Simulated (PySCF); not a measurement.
C5H11ClOSi

Input file:

```
{"job": {"kind": "nmr", "xc": "PBE0", "basis": "pcSseg-1"}, "charge": 0, "multiplicity": 1}
C      3.219721    -0.082340    -0.602414
O      1.875891     0.189029    -0.312856
Si     1.119744     0.271099     1.115527
Cl     2.108698     1.547837     2.342985
C     -0.599987     0.930794     0.674946
C     -1.339128     0.011826    -0.267902
C     -2.836392    -0.035128    -0.255003
C     -2.042796    -1.194650     0.270423
H      3.881120     0.515134     0.028081
H      3.392119     0.166881    -1.649394
H      3.436757    -1.139697    -0.439240
H      1.105323    -1.019197     1.804026
H     -0.524692     1.922302     0.221408
H     -1.182025     1.050034     1.589309
H     -0.852361    -0.095537    -1.228757
H     -3.358290     0.584699     0.458521
H     -3.360996    -0.152979    -1.190877
H     -2.024143    -2.108148    -0.303800
H     -2.028368    -1.352708     1.338121
```

Run with:

```sh
OMP_NUM_THREADS=1 python probes_run.py task.json out
```

Geometry: GFN2-xTB.

Method: PBE0/pcSseg-1, SCF density, gas phase, non-relativistic (PySCF 2.14.0).

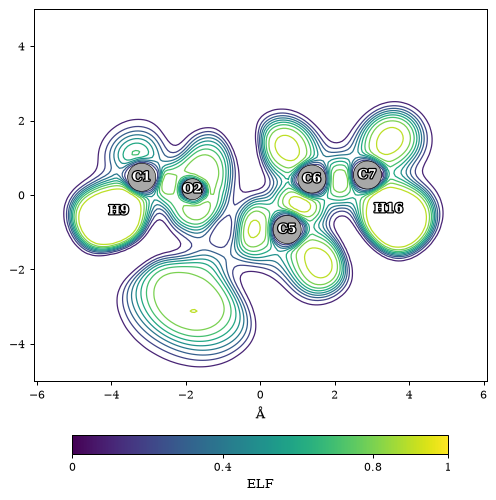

Figure 1. ELF on the plane of atoms C5, C6 and C7. Grey discs cover the atomic cores.

Q: What does the map show?

A:
- The plane passes through C, O and H nuclei.
- C–O (1.40 Å): the ELF peaks at about 0.90 between the atoms; a polar covalent bond.
- C–C (1.51 Å): the ELF peaks at about 0.95 between the atoms (localised, covalent bonding).
- C–H (1.09 Å): the ELF climbs to about 1 towards the hydrogen, as it does in any bond to H: an ordinary covalent bond to hydrogen.
- The ELF also peaks beside Cl4 and O2, away from the bonds: lone-pair regions.

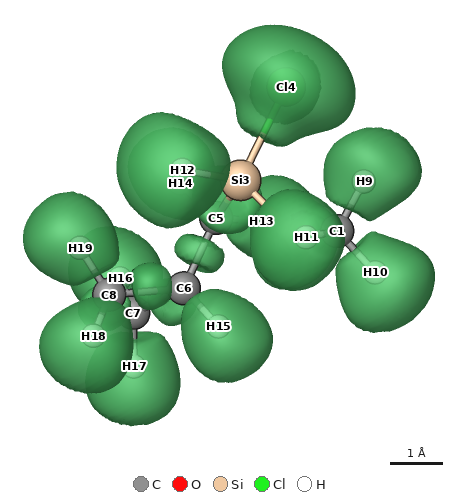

Figure 2. Isosurface of the electron localisation function at 0.75 (green), seen at an oblique angle. Only the valence region is drawn (cores and ρ < 0.01 e/Å³ removed).

Q: Where are the electrons localised?

A: The ELF exceeds this value in four regions between bonded C–C atoms (shared pairs), one region between bonded C–Si atoms (shared pairs), eleven regions around hydrogen nuclei, one region on Cl in which the atom's valence shell and bonds are merged and one region on O in which the atom's valence shell and bonds are merged. Along the contacts the grid gives the following. C–C (1.50 Å): the ELF peaks at about 0.90 between the atoms; a shared electron pair.

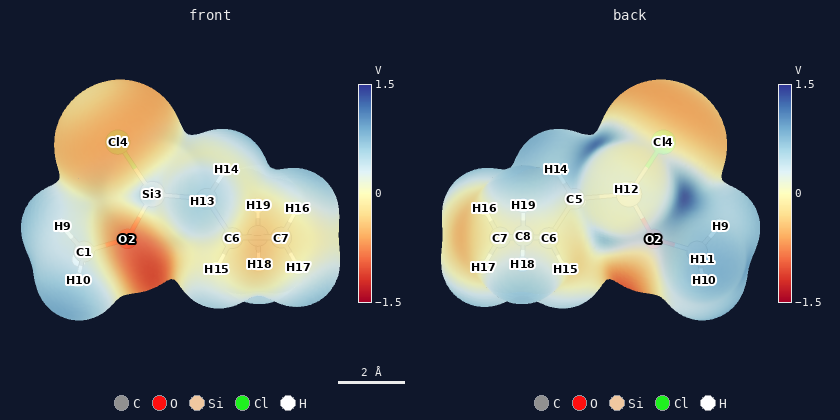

Figure 3. The electrostatic potential painted on the density surface at 0.002 e/bohr³, seen from the front and from behind; red is negative and blue positive.

Q: Which sites attract a positive test charge, and which a negative one?

A: A positive charge is drawn to the negative regions and a negative charge to the positive ones. The most negative region (about −1.0 V) lies over O2, the most positive (about +1.2 V) over Si3. O2 is a likely acceptor of a hydrogen bond.

Q: What dipole moment does the calculation give?

A: Its dipole moment is 1.44 D.

The PBE0/pcSseg-1 NMR shielding run behind this (19 atoms in its input) took 45 s on one thread of Arm Neoverse V2, with a peak memory of 0.92 GiB. The host was shared with other jobs, which can slow a run.
